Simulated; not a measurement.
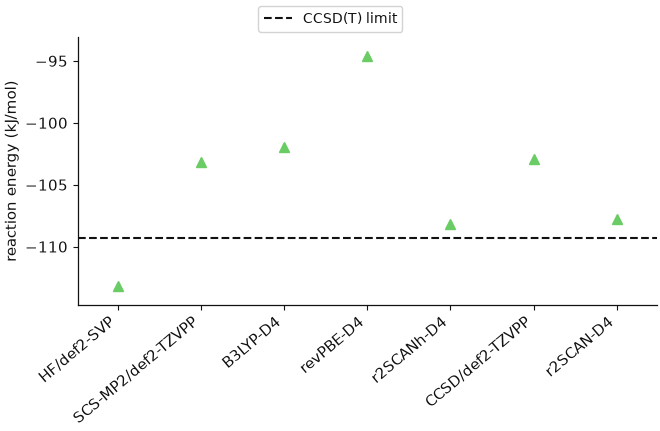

Electronic reaction energy of GaBr₂F ([F][Ga]([Br])[Br]) + C₂H₆Mg (C[CH2][MgH]) → GaHBrF ([F][GaH][Br]) + C₂H₅BrMg (C[CH2][Mg][Br]) (SMILES in brackets) at several levels (functionals in def2-TZVPP unless a basis is named), isolated molecules at PBE0-D4 triple-zeta geometries, minima by their frequencies, no zero-point or thermal terms. The line is frozen-core CCSD(T) at the basis limit (MP2 extrapolated from triple and quadruple zeta, plus CCSD(T) less MP2 in a smaller set). The distance of HF/def2-SVP, SCS-MP2/def2-TZVPP and CCSD/def2-TZVPP to the limit includes basis error. The limit lies 8.6 kJ/mol from CCSD(T)/def2-TZVPP, so the line itself is uncertain by a part of that.

> What do zero-point energy and temperature add?

Zero-point change 5.9 kJ/mol; at 298.15 K and 1 bar the CCSD(T) limit plus thermal terms gives an enthalpy of reaction of −104.4 and a free energy of −107.2 kJ/mol (harmonic PBE0-D4 modes, ideal gas).

> What range do the values span, the line included?

From −113.2 kJ/mol (HF/def2-SVP) to −94.6 kJ/mol (revPBE-D4).

Known limits of this run: no scalar relativity up to krypton; outer-core shells are correlated without core-valence functions, which makes the correlated values less sure; one conformer of each flexible molecule.
